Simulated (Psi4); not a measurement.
Single-point calculation, with input and output: C$_{2}$H$_{5}$B (charge +1)

The run: single-point calculation of C$_{2}$H$_{5}$B (BH2(vinyl)), charge +1, multiplicity 2. Method and program: DSD-PBEP86/6-311+G**, UKS (Psi4 1.11).

The run did not end well. The geometry is that of the parent species in another charge or spin state. The geometry comes from this level: GFN2-xTB.

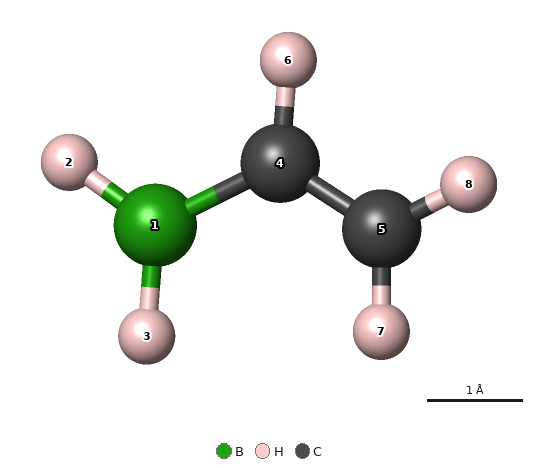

The structure (ball-and-stick view, seen at a tilt; atoms are numbered from 1 in the order of the input). Bond lengths as drawn: B–C 1.54 Å, B–H 1.17 Å, C–C 1.33 Å and C–H 1.08 to 1.09 Å.

## The input (run_ase.py)
```python
import numpy as np
from ase.calculators.psi4 import Psi4
from ase import Atoms

mol = Atoms(['B', 'H', 'H', 'C', 'C', 'H', 'H', 'H'], positions=[
    [0.680050, 1.043480, -0.404910],
    [1.352050, 1.364190, -1.305900],
    [0.485750, 1.790660, 0.473180],
    [0.051370, -0.365260, -0.363800],
    [-0.714000, -0.804010, 0.637680],
    [0.229140, -1.057580, -1.181160],
    [-0.937570, -0.177460, 1.486850],
    [-1.146770, -1.794020, 0.658070],
])
calc = Psi4(atoms=mol, method='dsd-pbep86', basis='6-311+G**', memory='1600MB', num_threads=1, charge=1, multiplicity=2, label='psi4-calc', reference='uks')
calc.psi4.set_options({'puream': True, 'e_convergence': 1e-09, 'd_convergence': 1e-08, 'scf_type': 'pk', 'dft_radial_points': 99, 'dft_spherical_points': 590, 'num_frozen_docc': 3, 'maxiter': 200})
mol.calc = calc

print(f'energy: {mol.get_potential_energy():.6f} eV')
```

Machine: 1 thread of Intel Xeon (Sapphire Rapids), 192 GiB of memory available, shared host.

Command:
```bash
python run_ase.py
```

## What the program printed
```
=> Loading Basis Set <=

    Name: 6-311+G**
    Role: ORBITAL
    Keyword: BASIS

         ---------------------------------------------------------
                                   SCF
                              UKS Reference
                        1 Threads,   1525 MiB Core
         ---------------------------------------------------------

  ==> Geometry <==

    Molecular point group: c1
    Full point group: C1

    Geometry (in Angstrom), charge = 1, multiplicity = 2:

       Center              X                  Y                   Z               Mass
    ------------   -----------------  -----------------  -----------------  -----------------
         B            0.692090872494     1.103818837270    -0.378962605119    11.009305360000
         H            1.364090872494     1.424528837270    -1.279952605119     1.007825032230
         H            0.497790872494     1.850998837270     0.499127394881     1.007825032230
         C            0.063410872494    -0.304921162730    -0.337852605119    12.000000000000
         C           -0.701959127506    -0.743671162730     0.663627394881    12.000000000000
         H            0.241180872494    -0.997241162730    -1.155212605119     1.007825032230
         H           -0.925529127506    -0.117121162730     1.512797394881     1.007825032230
         H           -1.134729127506    -1.733681162730     0.684017394881     1.007825032230

  Running in c1 symmetry.

  Rotational constants: A =      1.70641  B =      0.33269  C =      0.27841 [cm^-1]
  Rotational constants: A =  51156.98820  B =   9973.77326  C =   8346.55153 [MHz]
  Nuclear repulsion =   58.129024850213071

  Charge       = 1
  Multiplicity = 2
  Electrons    = 21
  Nalpha       = 11
  Nbeta        = 10

  ==> Algorithm <==

  SCF Algorithm Type is PK.
  DIIS enabled.
  MOM disabled.
  Fractional occupation disabled.
  Guess Type is SAD.
  Energy threshold   = 1.00e-09
  Density threshold  = 1.00e-08
  Integral threshold = 1.00e-12

  ==> Primary Basis <==

  Basis Set: 6-311+G**
    Blend: 6-311+G**
    Number of shells: 50
    Number of basis functions: 96
    Number of Cartesian functions: 99
    Spherical Harmonics?: true
    Max angular momentum: 2

  ==> DFT Potential <==

   => LibXC <=

    Version 7.1.2

   => Composite Functional: DSD-PBEP86 <=

    DSD-PBEP86 SCS Double Hybrid XC Functional (not dispersion corrected)

    Deriv               =              1
    GGA                 =           TRUE
    Meta                =          FALSE

    Exchange Hybrid     =           TRUE
    MP2 Hybrid          =           TRUE

   => Exchange Functionals <=

    0.2800     XC_GGA_X_PBE

   => Exact (HF) Exchange <=

    0.7200               HF

   => Correlation Functionals <=

    0.4400     XC_GGA_C_P86

   => MP2 Correlation <=

    MP2 SCS Hybrid      =           TRUE
    MP2 OS Alpha        =       0.510000
    MP2 SS Alpha        =       0.360000

   => LibXC Density Thresholds  <==

    XC_GGA_C_P86:  1.00E-15
    XC_GGA_X_PBE:  1.00E-15

   => Molecular Quadrature <=

    Radial Scheme          =       TREUTLER
    Pruning Scheme         =           NONE
    Nuclear Scheme         =       TREUTLER

    Blocking Scheme        =         OCTREE
    BS radius alpha        =              1
    Pruning alpha          =              1
    Radial Points          =             99
    Spherical Points       =            590
    Total Points           =         447882
    Total Blocks           =           3212
    Max Points             =            256
    Max Functions          =             96
    Weights Tolerance      =       1.00E-15

  ==> Integral Setup <==

  Using in-core PK algorithm.
   Calculation information:
      Number of atoms:                   8
      Number of AO shells:              50
      Number of primitives:             87
      Number of atomic orbitals:        99
      Number of basis functions:        96

      Integral cutoff                 1.00e-12
      Number of threads:                 1

  Performing in-core PK
  Using 21682992 doubles for integral storage.
  We computed 790819 shell quartets total.
  Whereas there are 813450 unique shell quartets.

  ==> DiskJK: Disk-Based J/K Matrices <==

    J tasked:                  Yes
    K tasked:                  Yes
    wK tasked:                  No
    Memory [MiB]:              648
    Schwarz Cutoff:          1E-12

  Cached 33.3% of DFT collocation blocks in 0.362 [GiB].

  Minimum eigenvalue in the overlap matrix is 9.6047858809E-05.
  Reciprocal condition number of the overlap matrix is 1.1641752348E-05.
    Using symmetric orthogonalization.

  ==> Pre-Iterations <==

  SCF Guess: Superposition of Atomic Densities via on-the-fly atomic UHF (no occupation information).

   -------------------------
    Irrep   Nso     Nmo
   -------------------------
     A         96      96
   -------------------------
    Total      96      96
   -------------------------

  ==> Iterations <==

                        Total Energy        Delta E     RMS |[F,P]|

   @UKS iter SAD:  -102.66234470505586   -1.02662e+02   0.00000e+00
   @UKS iter   1:  -103.07584111206658   -4.13496e-01   4.12056e-03 ADIIS/DIIS
   @UKS iter   2:  -103.12326403928573   -4.74229e-02   2.81903e-03 ADIIS/DIIS
   @UKS iter   3:  -103.16539811262292   -4.21341e-02   5.50077e-04 ADIIS/DIIS
   @UKS iter   4:  -103.16815444711175   -2.75633e-03   1.88134e-04 ADIIS/DIIS
   @UKS iter   5:  -103.16924411940282   -1.08967e-03   1.31619e-04 ADIIS/DIIS
   @UKS iter   6:  -103.17020062368397   -9.56504e-04   1.12196e-04 ADIIS/DIIS
   @UKS iter   7:  -103.17090831266931   -7.07689e-04   1.16121e-04 ADIIS/DIIS
   @UKS iter   8:  -103.17115133395144   -2.43021e-04   1.19868e-04 ADIIS/DIIS
   @UKS iter   9:  -103.17003404930395    1.11728e-03   1.00248e-04 ADIIS/DIIS
   @UKS iter  10:  -103.17008991312981   -5.58638e-05   8.10166e-05 DIIS
   @UKS iter  11:  -103.17048476919220   -3.94856e-04   7.74649e-05 DIIS
   @UKS iter  12:  -103.17071226990780   -2.27501e-04   7.90070e-05 DIIS
   @UKS iter  13:  -103.16938440524464    1.32786e-03   7.64281e-05 DIIS
   @UKS iter  14:  -103.16776148511852    1.62292e-03   1.33419e-04 ADIIS/DIIS
   @UKS iter  15:  -103.16834803614060   -5.86551e-04   1.29661e-04 ADIIS/DIIS
   @UKS iter  16:  -103.16846296926673   -1.14933e-04   1.34807e-04 ADIIS/DIIS
   @UKS iter  17:  -103.16722093619609    1.24203e-03   2.16164e-04 ADIIS/DIIS
   @UKS iter  18:  -103.16728317562082   -6.22394e-05   1.94783e-04 ADIIS/DIIS
   @UKS iter  19:  -103.16650573253003    7.77443e-04   2.60004e-04 ADIIS/DIIS
   @UKS iter  20:  -103.16669779883860   -1.92066e-04   2.34897e-04 ADIIS/DIIS
   @UKS iter  21:  -103.16660547863043    9.23202e-05   2.46902e-04 ADIIS/DIIS
   @UKS iter  22:  -103.16625363689958    3.51842e-04   2.76720e-04 ADIIS/DIIS
   @UKS iter  23:  -103.16723052451079   -9.76888e-04   1.47576e-04 ADIIS/DIIS
   @UKS iter  24:  -103.16689786732204    3.32657e-04   1.58560e-04 ADIIS/DIIS
   @UKS iter  25:  -103.16683511039039    6.27569e-05   1.59291e-04 ADIIS/DIIS
   @UKS iter  26:  -103.16690424127728   -6.91309e-05   1.50635e-04 ADIIS/DIIS
   @UKS iter  27:  -103.16790658292285   -1.00234e-03   5.88851e-05 DIIS
   @UKS iter  28:  -103.16818250496335   -2.75922e-04   6.24705e-05 DIIS
   @UKS iter  29:  -103.16751922772363    6.63277e-04   7.06934e-05 DIIS
   @UKS iter  30:  -103.16624110222736    1.27813e-03   1.68630e-04 ADIIS/DIIS
   @UKS iter  31:  -103.16642260727130   -1.81505e-04   2.07532e-04 ADIIS/DIIS
   @UKS iter  32:  -103.16639231440146    3.02929e-05   2.23620e-04 ADIIS/DIIS
   @UKS iter  33:  -103.16664158707981   -2.49273e-04   1.76499e-04 ADIIS/DIIS
   @UKS iter  34:  -103.16663319243123    8.39465e-06   1.76017e-04 ADIIS/DIIS
   @UKS iter  35:  -103.16650437914727    1.28813e-04   1.66588e-04 ADIIS/DIIS
   @UKS iter  36:  -103.16643102655499    7.33526e-05   1.87766e-04 ADIIS/DIIS
   @UKS iter  37:  -103.16641699510976    1.40314e-05   1.96389e-04 ADIIS/DIIS
   @UKS iter  38:  -103.16708612942085   -6.69134e-04   9.21865e-05 DIIS
   @UKS iter  39:  -103.16810516780511   -1.01904e-03   7.67335e-05 DIIS
   @UKS iter  40:  -103.16716319789820    9.41970e-04   9.70611e-05 DIIS
   @UKS iter  41:  -103.16549982858064    1.66337e-03   2.37627e-04 ADIIS/DIIS
   @UKS iter  42:  -103.16525727110172    2.42557e-04   2.80920e-04 ADIIS/DIIS
   @UKS iter  43:  -103.16512894956510    1.28322e-04   2.89510e-04 ADIIS/DIIS
   @UKS iter  44:  -103.16483044137330    2.98508e-04   3.33219e-04 ADIIS/DIIS
   @UKS iter  45:  -103.16479553896782    3.49024e-05   3.33010e-04 ADIIS/DIIS
   @UKS iter  46:  -103.16517067716083   -3.75138e-04   2.87334e-04 ADIIS/DIIS
   @UKS iter  47:  -103.16474395506938    4.26722e-04   3.38821e-04 ADIIS/DIIS
   @UKS iter  48:  -103.16472867551529    1.52796e-05   3.41272e-04 ADIIS/DIIS
   @UKS iter  49:  -103.16707231881796   -2.34364e-03   6.72737e-05 DIIS
   @UKS iter  50:  -103.16738597274504   -3.13654e-04   5.71558e-05 DIIS
   @UKS iter  51:  -103.16745659445228   -7.06217e-05   5.81955e-05 DIIS
   @UKS iter  52:  -103.16624717580665    1.20942e-03   1.39472e-04 ADIIS/DIIS
   @UKS iter  53:  -103.16554873809623    6.98438e-04   1.87316e-04 ADIIS/DIIS
   @UKS iter  54:  -103.16570485060346   -1.56113e-04   1.86758e-04 ADIIS/DIIS
   @UKS iter  55:  -103.16567016642949    3.46842e-05   1.79918e-04 ADIIS/DIIS
   @UKS iter  56:  -103.16556796000518    1.02206e-04   1.76901e-04 ADIIS/DIIS
   @UKS iter  57:  -103.16576302400499   -1.95064e-04   1.50674e-04 ADIIS/DIIS
   @UKS iter  58:  -103.16578351084576   -2.04868e-05   1.58911e-04 ADIIS/DIIS
```

## Standard output
```
Memory set to   1.490 GiB by Python driver.
  Threads set to 1 by Python driver.

  Memory set to   1.490 GiB by Python driver.
  Threads set to 1 by Python driver.
```

## What the run reported

```csv
quantity,value
outcome,stopped at the time limit
wall time,2.3 min
peak memory,0.79 GiB
```

The run was cut off by its time limit, so the output is incomplete.
